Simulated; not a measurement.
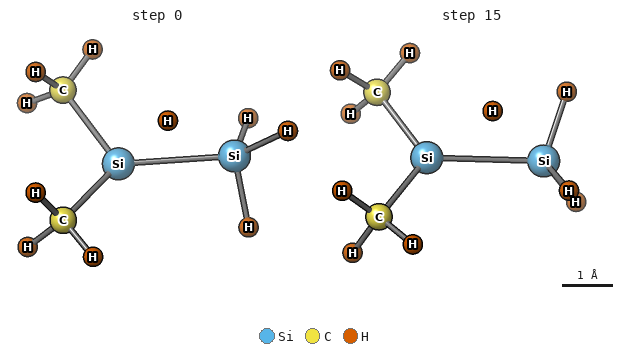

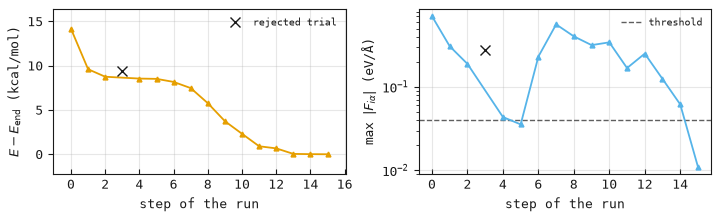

First and last geometry of a constrained relaxation of C$_{2}$H$_{10}$Si$_{2}$, with the history of the run. The picture is a ball-and-stick view, seen at a tilt.

The reaction that was planned forms Si1–H4, Si1–Si5 and breaks H4–Si5 (atoms numbered from 1 in input order).

Theory: RKS PBE0-D4/def2-SVP. Settings: held fixed: the distance between atoms 1 (Si) and 4 (H), the distance between atoms 1 (Si) and 5 (Si), the distance between atoms 4 (H) and 5 (Si), counting from 1; force threshold 0.04 eV/Å; at most 150 steps.

**Did the run converge, and what did it change?**

It converged. The largest moves after the best rigid fit, 1.39 Å, are those of H atoms. By element the largest moves are H 1.39 Å, Si 0.32 Å, C 0.28 Å. Some distances before and after: H–Si 1.469 → 1.520 Å, C–Si 1.916 → 1.871 Å, H–Si 1.469 → 1.496 Å, C–H 1.088 → 1.102 Å. Among the angles between lasting bonds that change: Si–Si–H 143.9° → 107.4°, Si–Si–H 97.3° → 119.4°, H–Si–H 118.7° → 104.3°. The energy falls by 14.2 kcal/mol in 14 accepted moves (15 points after the start). Largest force component left free by the constraints: 0.7 eV/Å at the start, 0.011 eV/Å at the end. The line search rejected the trial step at point 3 of the run, counted from 0. The forces were under the threshold at step 5 (counted from 0), but the run went on from there. Cost: 17 s on 8 threads of AMD EPYC 7R13 (shared host).

| step | E − E(0), kcal/mol | largest force component, eV/Å | note |
| --- | --- | --- | --- |
| 0 | 0.00 | 0.7023 |  |
| 1 | -4.56 | 0.3065 |  |
| 2 | -5.41 | 0.1885 |  |
| 3 | -4.81 | 0.2752 | rejected |
| 4 | -5.62 | 0.0435 |  |
| 5 | -5.65 | 0.0355 |  |
| 6 | -6.00 | 0.2310 |  |
| 7 | -6.70 | 0.5613 |  |
| 8 | -8.40 | 0.4034 |  |
| 9 | -10.43 | 0.3168 |  |
| 10 | -11.86 | 0.3420 |  |
| 11 | -13.26 | 0.1682 |  |
| 12 | -13.50 | 0.2506 |  |
| 13 | -14.13 | 0.1246 |  |
| 14 | -14.15 | 0.0617 |  |
| 15 | -14.17 | 0.0110 |  |
